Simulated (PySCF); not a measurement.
CHNO: single-point calculation

- system: CHNO, multiplicity 3
- method: BHLYP/cc-pVTZ, UKS (PySCF 2.14.0)

The geometry is that of the parent species in another charge or spin state. The geometry comes from this level: PBE0-D4/def2-TZVP.

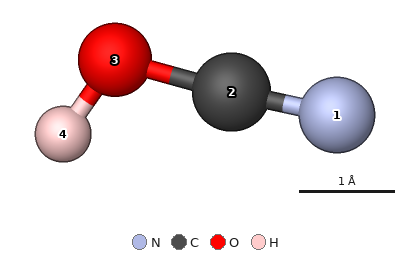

*The input geometry (ball-and-stick view, seen at a tilt; atoms are numbered from 1 in the order of the input).*

## Input (run.py)
```python
from pyscf import gto, dft

system = gto.M(
    atom=[
    ('N', (-1.343020, -0.163260, 0.884430)),
    ('C', (-0.431900, 0.072570, 0.218870)),
    ('O', (0.558270, 0.398850, -0.541130)),
    ('H', (1.216640, -0.308160, -0.562170)),
],
    max_memory=1860,
    charge=0,
    basis='cc-pvtz',
    spin=2,
    verbose=3,
)

mf = dft.UKS(system, xc='bhandhlyp')
mf.conv_tol = 1e-10
mf.grids.level = 5
mf.kernel()
if not mf.converged:
    mf = mf.newton().run(mf.mo_coeff, mf.mo_occ)

energy = mf.e_tot
print('E = %.10f Eh' % energy)
```

Launched with:
```bash
OMP_NUM_THREADS=1 python run.py
```

## Log
```
WARN: HOMO 0.00472320271816251 >= LUMO -0.363566534410417

WARN: HOMO -0.140919424180984 >= LUMO -0.277577951947183

WARN: HOMO -0.134162876593052 >= LUMO -0.253080872678312

WARN: HOMO -0.122323140302838 >= LUMO -0.237063004640307

WARN: HOMO -0.12476695199117 >= LUMO -0.233163182287953

WARN: HOMO -0.12582967411695 >= LUMO -0.234684155955254

WARN: HOMO -0.126433935298623 >= LUMO -0.233336992621387

WARN: HOMO -0.12669979589875 >= LUMO -0.233670164158267

WARN: HOMO -0.126925523441791 >= LUMO -0.233660802139397

WARN: HOMO -0.127083220327204 >= LUMO -0.233836340426073

WARN: HOMO -0.127102695161373 >= LUMO -0.233912766439042

WARN: HOMO -0.127106634469447 >= LUMO -0.233927997735393

WARN: HOMO -0.12712049304584 >= LUMO -0.233945526396173

WARN: HOMO -0.127136008303422 >= LUMO -0.233976195134156

WARN: HOMO -0.127166875462452 >= LUMO -0.234018974170027

WARN: HOMO -0.127174387120592 >= LUMO -0.23402836240359

WARN: HOMO -0.12717727772449 >= LUMO -0.234038528944826

WARN: HOMO -0.127175276675427 >= LUMO -0.23403638177783

WARN: HOMO -0.127176718718269 >= LUMO -0.234039146129145

WARN: HOMO -0.127176429443136 >= LUMO -0.234038528523783

WARN: HOMO -0.127176463770503 >= LUMO -0.234038450305601

converged SCF energy = -168.352681437265  <S^2> = 2.0256571  2S+1 = 3.0170562
E = -168.3526814373 Eh
```

## Results in brief

| quantity | value |
| --- | --- |
| outcome | converged |
| total energy | −168.352681 hartree |
| basis functions | 104 |
| ⟨S²⟩ | 2.026 |
| dipole moment | 1.12 D |
| hardware | 1 thread of Arm Neoverse V1, 24 GiB of memory available, shared host |
| wall time | 37 s |
| peak memory | 0.53 GiB |
